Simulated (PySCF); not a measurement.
# M06-2X/def2-TZVP run of K2 (SMILES [K][K])

What is the energy change on altering one bond length of K2 at M06-2X/def2-TZVP? Input form: a Python script.

Program for the calculation: PySCF 2.14.0.

5 further runs of the same task are left out: 1 that didn't finish, 4 set aside as unsound or not needed.

## 1. The molecule

The species is K2 (2 atoms), meant as a singlet with charge 0. SMILES: `[K][K]`. Geometry: a GFN2-xTB relaxation, a rough one for these elements and not checked as a minimum.

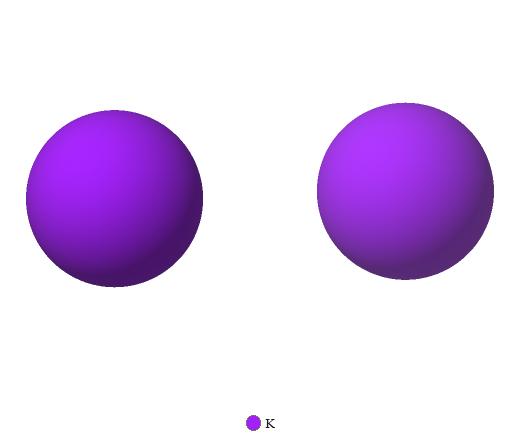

The structure, seen from a chosen angle (potassium purple).

## 2. A single-point energy at M06-2X/def2-TZVP

File input.py:

```python
from pyscf import gto, dft

mol = gto.M(
    atom='''
K        0.000000       0.000000       0.000000
K        0.000000       0.000000       3.390500
''',
    spin=0,
    verbose=3,
    basis='def2-tzvp',
    charge=0,
    max_memory=1860,
)

mf = dft.RKS(mol)
mf.xc = 'm06-2x'
mf.grids.level = 5
mf.conv_tol = 1e-10
mf.kernel()
if not mf.converged:
    mf = mf.newton().run(mf.mo_coeff, mf.mo_occ)

etot = mf.e_tot
print(f'total energy: {etot:.8f} hartree')
```

The run is started by

```
$ OMP_NUM_THREADS=1 python input.py
```

The log of the run:

```text
converged SCF energy = -1199.81964393123
total energy: -1199.81964393 hartree
```

Wall time 6.6 s (1 thread of Arm Neoverse V2, shared host); peak memory 0.34 GiB.

## 3. The distorted shape, same level

File input.xyz:

```xyz
2
K2
K      0.000000     0.000000    -0.508600
K      0.000000     0.000000     3.390500
```

File input.py:

```python
from pyscf import gto, dft

mol = gto.M(
    atom='input.xyz',
    max_memory=1860,
    verbose=3,
    basis='def2-tzvp',
)

mf = dft.RKS(mol, xc='m06-2x')
mf.conv_tol = 1e-10
mf.grids.level = 5
mf.kernel()
if not mf.converged:
    mf = mf.newton().run(mf.mo_coeff, mf.mo_occ)

e_final = mf.e_tot
print('E(%s) = %.9f' % ('M06-2X', e_final))
```

The run is started by

```
$ OMP_NUM_THREADS=1 python input.py
```

The log of the run:

```text
converged SCF energy = -1199.82247858579
E(M06-2X) = -1199.822478586
```

Wall time 6.6 s (1 thread of Arm Neoverse V2, shared host); peak memory 0.34 GiB.

## 4. Summary of results

Level: M06-2X/def2-TZVP.

```
                                                         quantity           value
                                        first shape: total energy  -1199.81964 Eh
                                       first shape: dipole moment          0.00 D
                                         first shape: HOMO energy        -3.64 eV
                                         first shape: LUMO energy        -1.00 eV
                                       first shape: HOMO–LUMO gap         2.64 eV
                                    distorted shape: total energy  -1199.82248 Eh
                                   distorted shape: dipole moment          0.00 D
                                     distorted shape: HOMO energy        -3.51 eV
                                     distorted shape: LUMO energy        -1.09 eV
                                   distorted shape: HOMO–LUMO gap         2.42 eV
energy change with the K1–K2 bond stretched from 3.390 to 3.899 Å       -0.077 eV
```

What this shows: With the K1–K2 bond stretched from 3.390 to 3.899 Å the energy falls by 0.08 eV (7.4 kJ/mol). The first shape isn't relaxed at this level, so the change isn't measured from a minimum.
